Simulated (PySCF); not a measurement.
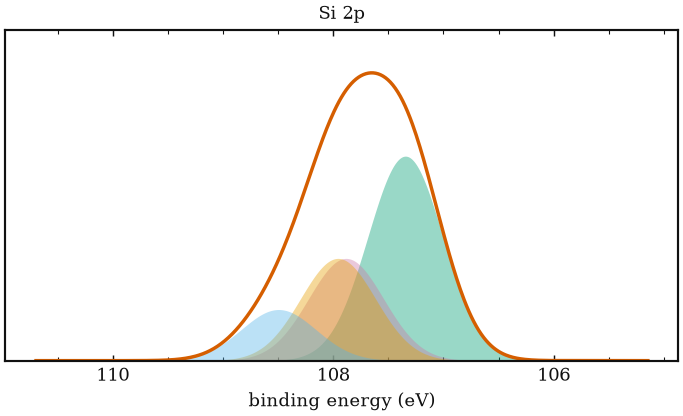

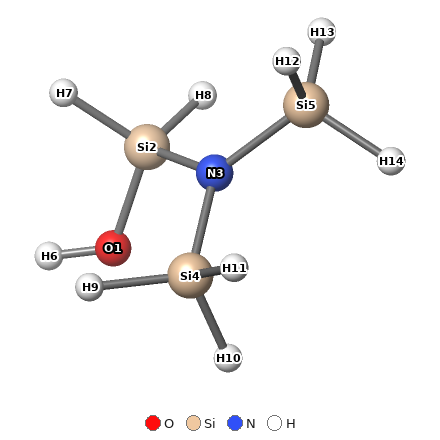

Simulated XPS of Si₃NH₉O, SMILES O[SiH2]N([SiH3])[SiH3]. Vertical core-electron binding energies by ΔSCF (SCAN, def2-TZVP on the ionised atom, pcseg-1 elsewhere, spin-free X2C; PySCF 2.14.0, at a PBE0-D3(BJ)/def2-SVP geometry (no frequency check)), gas phase, against the vacuum level. One atom of each kind was ionised; within a panel, areas follow the number of like atoms and 2j + 1 (2p levels are split by first-order spin-orbit coupling, an approximation), Gaussians of 0.8 eV full width. Only the regions named are shown. Lines closer than the width merge in the curve.

> Which atoms give which peak?

```csv
level,atoms,binding energy (eV)
Si 2p1/2,Si2,108.5
Si 2p1/2,"Si4, Si5",108.0
Si 2p3/2,Si2,107.9
Si 2p3/2,"Si4, Si5",107.3
```

> How large is the chemical shift across the Si 2p region?

0.5 eV, from Si4, Si5 at 107.3 eV to Si2 at 107.9 eV.

Caveats: one conformer of a flexible molecule.

Cost: the PySCF run behind this (14 atoms in its input) took 64 s of wall time on one thread of Arm Neoverse N1, with a peak memory of 0.48 GiB. The host was shared, so the time is rough.
